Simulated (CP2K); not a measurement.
# doublet BrF+: levels of theory compared

We compute a comparison of 3 runs (UHF/3-21G, AM1, PM6) of doublet BrF+. 

The results are computed with CP2K 2026.2.

7 further runs of the same task are left out: 6 that didn't finish, 1 set aside as unsound or not needed.

### 1 Starting point

BrF+ has 2 atoms, charge +1, and is taken as a doublet. As SMILES of the parent species, `FBr`. The shape is that of a PBE0-D4/def2-TZVP optimisation. That shape belongs to the parent species and isn't relaxed for this state.

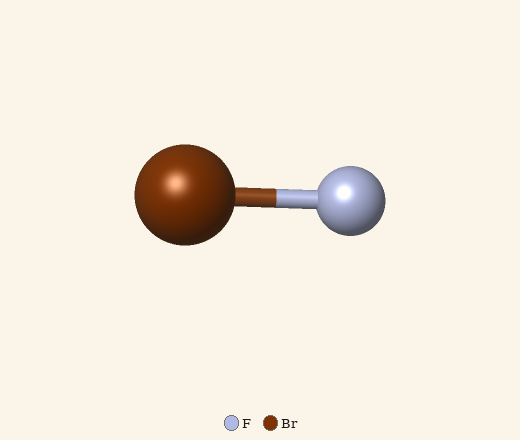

Viewed from a chosen angle; fluorine light blue, bromine brown.

### 2 A single-point energy at UHF/3-21G (run 1)

File molecule.xyz:

```xyz
2

F      0.000000     0.000000     0.023210
Br     0.000000     0.000000     1.776730
```

File molecule.inp:

```
&global
  project molecule
  run_type ENERGY
  print_level MEDIUM
&end global
&force_eval
  method QS
  &dft
    basis_set_file_name ./3_21g.basis
    potential_file_name POTENTIAL
    charge 1
    multiplicity 2
    unrestricted_kohn_sham T
    &qs
      method GAPW
      eps_default 1.0E-10
    &end qs
    ! real-space grids
    &mgrid
      cutoff 280
      rel_cutoff 50
      ngrids 4
    &end mgrid
    &poisson
      periodic NONE
      poisson_solver MULTIPOLE
    &end poisson
    ! SCF settings
    &scf
      scf_guess ATOMIC
      eps_scf 1.0E-07
      max_scf 150
      added_mos 5
      &diagonalization
        algorithm STANDARD
      &end diagonalization
      &mixing
        method DIRECT_P_MIXING
        alpha 0.4
      &end mixing
    &end scf
    ! functional
    &xc
      &xc_functional NONE
      &end xc_functional
      &hf
        fraction 1
        &screening
          eps_schwarz 1.0E-10
        &end screening
        &memory
          max_memory 1050
        &end memory
      &end hf
    &end xc
    &print
      &moments
        periodic F
        reference COM
        max_moment 1
      &end moments
      &mo ON
        energies T
        occupation_numbers T
        ndigits 6
        &each
          qs_scf 0
        &end each
        add_last NUMERIC
      &end mo
      &lowdin ON
      &end lowdin
      &hirshfeld OFF
      &end hirshfeld
      &mo_molden ON
        ndigits 8
      &end mo_molden
    &end print
  &end dft
  ! atoms, cell and kinds
  &subsys
    ! box in angstrom
    &cell
      abc 7 7 8.8
      periodic NONE
    &end cell
    &topology
      coord_file_name molecule.xyz
      coord_file_format XYZ
      &center_coordinates
      &end center_coordinates
    &end topology
    &kind F
      basis_set 3-21G
      potential ALL
      lebedev_grid 194
      radial_grid 100
    &end kind
    &kind Br
      basis_set 3-21G
      potential ALL
      lebedev_grid 194
      radial_grid 100
    &end kind
  &end subsys
&end force_eval
```

The run is started by

```console
$ OMP_NUM_THREADS=1 cp2k.psmp molecule.inp > molecule.out
```

The log of the run:

```text
CP2K| version string:                                       CP2K version 2026.2
[...]
 GLOBAL| Method name                                                        CP2K
[...]
 GLOBAL| Run type                                                         ENERGY
[...]
 DFT| Spin unrestricted (spin-polarized) Kohn-Sham calculation               UKS
 DFT| Multiplicity                                                             2
[...]
 DFT| Charge                                                                   1
[...]
 QS| Method:                                                                GAPW
[...]
 QS| Density cutoff [a.u.]:                                                140.0
[...]
 QS| Relative density cutoff [a.u.]:                                        25.0
[...]
                             - Atoms:                                          2
[...]
                             - Spherical basis functions:                     31
[...]
 Number of electrons:                                                         22
[...]
     1 P_Mix/Diag. 0.40E+00    0.6     0.27289683     -2621.7235251423 -2.62E+03
[...]
    25 DIIS/Diag.  0.51E-07    0.1     0.00000007     -2658.4771306442  1.36E-12
  *** SCF run converged in    25 steps ***
[...]
  Overlap energy of the core charge distribution:               0.00000011956814
  Self energy of the core charge distribution:               -795.69562953079969
  Core Hamiltonian energy:                                  -2068.05451913051093
  Hartree energy:                                              84.25695386412441
  Exchange-correlation energy:                                  0.00000000000000
  Hartree-Fock Exchange energy:                               -99.38237456845800
[...]
  Ideal and single determinant S**2 :                    0.750000       0.847340
[...]
                     Mulliken Population Analysis
 #  Atom  Element  Kind  Atomic population (alpha,beta) Net charge  Spin moment
       1     F        1         4.480380     4.734282    -0.214662    -0.253902
       2     Br       2        17.519620    16.265718     1.214662     1.253902
 # Total charge and spin       22.000000    21.000000     1.000000     1.000000
[...]
  Dipole moment [Debye]
    X=  0.2629720E-09 Y=  0.2629774E-09 Z=  0.2073416E+01  Total=      2.0734164
 ENERGY| Total FORCE_EVAL ( QS ) energy [hartree]          -2658.477130644196677
[...]
```

Wall time 4.5 s (1 thread of Arm Neoverse V2, shared host); peak memory 0.31 GiB.

### 3 The energy at AM1 (run 2)

File qs.inp:

```
&GLOBAL
    PROJECT_NAME qs
    RUN_TYPE ENERGY
    PRINT_LEVEL MEDIUM
&END GLOBAL

&FORCE_EVAL
    METHOD QS
    &DFT
        CHARGE 1
        MULTIPLICITY 2
        UNRESTRICTED_KOHN_SHAM T
        &QS
            METHOD AM1
            EPS_DEFAULT 1.0E-10
            &SE
                &COULOMB
                    CUTOFF [angstrom] 50
                    RC_RANGE [angstrom] 0
                &END COULOMB
                &EXCHANGE
                    CUTOFF [angstrom] 50
                    RC_RANGE [angstrom] 0
                &END EXCHANGE
            &END SE
        &END QS
        &POISSON
            PERIODIC NONE
            POISSON_SOLVER ANALYTIC
        &END POISSON
        # self-consistent field
        &SCF
            SCF_GUESS ATOMIC
            EPS_SCF 1.0E-06
            MAX_SCF 50
            &OT ON
                MINIMIZER DIIS
                PRECONDITIONER FULL_ALL
            &END OT
            &OUTER_SCF
                EPS_SCF 1.0E-06
                MAX_SCF 10
            &END OUTER_SCF
        &END SCF
        # extra output
        &PRINT
            &MOMENTS
                PERIODIC F
                REFERENCE COM
                MAX_MOMENT 1
            &END MOMENTS
            &MO_CUBES
                NLUMO 3
                NHOMO -1
                WRITE_CUBE F
            &END MO_CUBES
            &HIRSHFELD OFF
            &END HIRSHFELD
        &END PRINT
    &END DFT
    # atoms, cell and kinds
    &SUBSYS
        # vacuum box
        &CELL
            ABC [angstrom] 10 10 11.8
            PERIODIC NONE
        &END CELL
        &COORD
            F      0.000000     0.000000     0.023210
            Br     0.000000     0.000000     1.776730
        &END COORD
        &TOPOLOGY
            &CENTER_COORDINATES
            &END CENTER_COORDINATES
        &END TOPOLOGY
    &END SUBSYS
&END FORCE_EVAL
```

The run is started by

```console
$ OMP_NUM_THREADS=1 cp2k.psmp -i qs.inp -o qs.out
```

The log of the run:

```text
CP2K| version string:                                       CP2K version 2026.2
[...]
 GLOBAL| Method name                                                        CP2K
[...]
 GLOBAL| Run type                                                         ENERGY
[...]
                             - Atoms:                                          2
[...]
                             - Spherical basis functions:                      8
[...]
 Number of electrons:                                                          7
[...]
     1 OT DIIS     0.15E+00    0.0     0.26251225       -28.9906973998 -2.90E+01
[...]
    27 OT DIIS     0.15E+00    0.0     0.00000077       -30.3254763960 -7.98E-11
  *** SCF run converged in    27 steps ***
  Core-core repulsion energy [eV]:                            363.56102713456744
  Core Hamiltonian energy [eV]:                             -1316.61469976250532
  Two-electron integral energy [eV]:                          255.71098756714539
  Electronic energy [eV]:                                   -1188.75920597893264
  Total energy [eV]:                                         -825.19817884436509
  Atomic reference energy [eV]:                               836.58349591967135
  Heat of formation [kcal/mol]:                               262.55166979835576
[...]
 SE_DIPOLE| Moment [Debye]         -0.00000046      -0.00000089      -1.28488910
 SE_DIPOLE| Derivative [a.u.]       0.00000000       0.00000000       0.00000000
 *** WARNING in qs_scf_post_se.F:140 :: Printing of MO cube files not ***
 *** implemented for Semi-Empirical method.                           ***
 ENERGY| Total FORCE_EVAL ( QS ) energy [hartree]            -30.325476395995285
[...]
```

It took 0.5 s on 1 thread of Arm Neoverse V2, shared host.

### 4 The energy at PM6 (run 3)

molecule.xyz is that of step 2.

File job.inp:

```
&GLOBAL
    PROJECT job
    RUN_TYPE ENERGY
    PRINT_LEVEL MEDIUM
&END GLOBAL

&FORCE_EVAL
    METHOD QS
    &DFT
        CHARGE 1
        MULTIPLICITY 2
        UNRESTRICTED_KOHN_SHAM T
        &QS
            METHOD PM6
            EPS_DEFAULT 1.0E-10
            &SE
                &COULOMB
                    CUTOFF [angstrom] 50
                    RC_RANGE [angstrom] 0
                &END COULOMB
                &EXCHANGE
                    CUTOFF [angstrom] 50
                    RC_RANGE [angstrom] 0
                &END EXCHANGE
            &END SE
        &END QS
        &POISSON
            PERIODIC NONE
            POISSON_SOLVER ANALYTIC
        &END POISSON
        &SCF
            SCF_GUESS ATOMIC
            EPS_SCF 1.0E-06
            MAX_SCF 150
            ADDED_MOS 4
            &DIAGONALIZATION
                ALGORITHM STANDARD
            &END DIAGONALIZATION
            &MIXING
                METHOD DIRECT_P_MIXING
                ALPHA 0.4
            &END MIXING
        &END SCF
        # extra output
        &PRINT
            &MOMENTS
                PERIODIC F
                REFERENCE COM
                MAX_MOMENT 1
            &END MOMENTS
            &MO ON
                ENERGIES T
                OCCUPATION_NUMBERS T
                NDIGITS 6
                &EACH
                    QS_SCF 0
                &END EACH
                ADD_LAST NUMERIC
            &END MO
            &HIRSHFELD OFF
            &END HIRSHFELD
        &END PRINT
    &END DFT
    # atoms, cell and kinds
    &SUBSYS
        &CELL
            ABC [angstrom] 12 12 13.8
            PERIODIC NONE
        &END CELL
        &TOPOLOGY
            COORD_FILE_NAME molecule.xyz
            COORD_FILE_FORMAT XYZ
            &CENTER_COORDINATES
            &END CENTER_COORDINATES
        &END TOPOLOGY
    &END SUBSYS
&END FORCE_EVAL
```

The run is started by

```console
$ OMP_NUM_THREADS=1 cp2k.psmp -i job.inp > job.out 2>&1
```

The log of the run:

```text
CP2K| version string:                                       CP2K version 2026.2
[...]
 GLOBAL| Method name                                                        CP2K
[...]
 GLOBAL| Run type                                                         ENERGY
[...]
                             - Atoms:                                          2
[...]
                             - Spherical basis functions:                     13
[...]
 Number of electrons:                                                          7
[...]
     1 P_Mix/Diag. 0.40E+00    0.0     0.73058154       -25.6928597292 -2.57E+01
[...]
    17 DIIS/Diag.  0.32E-06    0.0     0.00000025       -25.2453937170 -5.30E-12
  *** SCF run converged in    17 steps ***
  Core-core repulsion energy [eV]:                            308.42096062642941
  Core Hamiltonian energy [eV]:                             -1068.18546607859184
  Two-electron integral energy [eV]:                          145.60481281818187
  Electronic energy [eV]:                                    -995.38305966950077
  Total energy [eV]:                                         -686.96209904307148
  Atomic reference energy [eV]:                               697.09719491967121
  Heat of formation [kcal/mol]:                               233.72088176087087
[...]
 SE_DIPOLE| Moment [Debye]          0.00000000       0.00000000      -0.50714163
 SE_DIPOLE| Derivative [a.u.]       0.00000000       0.00000000       0.00000000
 ENERGY| Total FORCE_EVAL ( QS ) energy [hartree]            -25.245393716995956
[...]
```

It took 0.22 s on 1 thread of Arm Neoverse V2, shared host.

### 5 The series

```
run      level  scheme  SCF convergence threshold   energy (Eh)  HOMO energy (eV)  LUMO energy (eV)  wall time
  1  UHF/3-21G    GAPW                      1e-07  -2658.477131            -20.77            -10.24      4.5 s
  2        AM1       –                      1e-06    -30.325476                 –                 –      0.5 s
  3        PM6       –                      1e-06    -25.245394            -18.70            -10.97     0.22 s
```

### 6 Summary of results

```
                                 quantity           value
                      run 3: total energy    -25.24539 Eh
run 3: HOMO energy (highest over α and β)       -18.70 eV
 run 3: LUMO energy (lowest over α and β)       -10.97 eV
                 run 3: heat of formation  233.7 kcal/mol
```

Force-field and semi-empirical energies have zeros of their own, so their totals don't compare. All runs together took 5.2 s, the longest 4.5 s.
